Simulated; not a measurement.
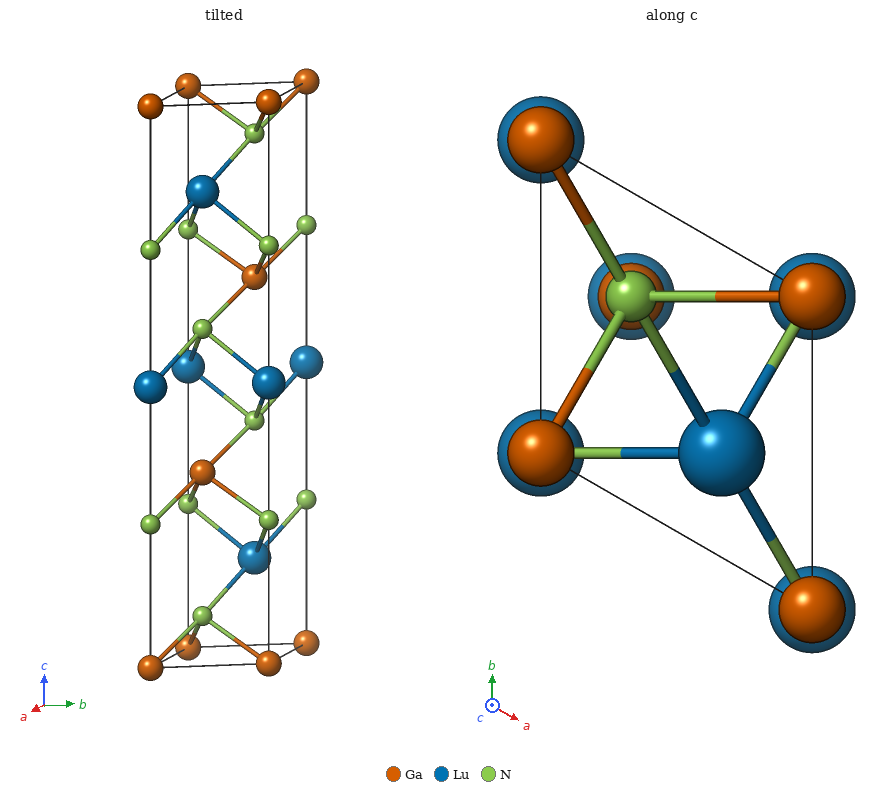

A ball-and-stick rendering, viewed slightly off an axis and along the c axis. The wireframe shows the conventional unit cell.

LuGaN2, α-NaFeO₂ type, space group R-3m (No. 166), a = 3.297 Å, b = 3.297 Å, c = 15.573 Å, α = 90.00°, β = 90.00°, γ = 120.00°. It derives from a structure type filled with these elements by a generator (whether the compound takes this form wasn't checked). The cell was then strained or its atoms displaced on purpose. A calculation with the program used it as input.

This one geometry was computed with an electronic-structure code (DFT, plane waves, PAW) at three levels of theory: PBE, r2SCAN and HSE06. It was relaxed with r2SCAN and then strained.

> Which level gives the highest pressure at this volume, and what does that say about its equilibrium volume?

Highest: PBE (-7.5 GPa), which points to the largest equilibrium volume. Lowest, with the smallest volume: r2SCAN (-12.6 GPa) and HSE06 (-12.5 GPa). Levels within 0.5 GPa of each other can't be told apart.

> How does the band gap change with the level of theory?

PBE: a gap of 1.21 eV, direct; r2SCAN: a gap of 1.69 eV, direct; HSE06: a gap of 2.42 eV, direct.

> Collect the results in a table.

| level | cutoff (eV) | k-mesh of the run's cell | gap (eV) | pressure (GPa) |
| --- | --- | --- | --- | --- |
| PBE | 420 | 10×10×10 | 1.21 | -7.5 |
| r2SCAN | 500 | 10×10×10 | 1.69 | -12.6 |
| HSE06 | 420 | 6×6×6 | 2.42 | -12.5 |

Gaps are taken on the k-mesh, the band path or extra points of each run.

Wall times with 4 atoms in the input: PBE single point, 3.4 s; r2SCAN single point, 7.7 s; HSE06 single point, 81 s. They ran on 4 threads (processor not recorded). Launch command: `dft run input.yaml --threads 4 --pin off --max-ram 3686MiB --backend cpu --events-out ev --progress --plain --runs-dir out`. Each time covers all that its run computed. The program was a development build.
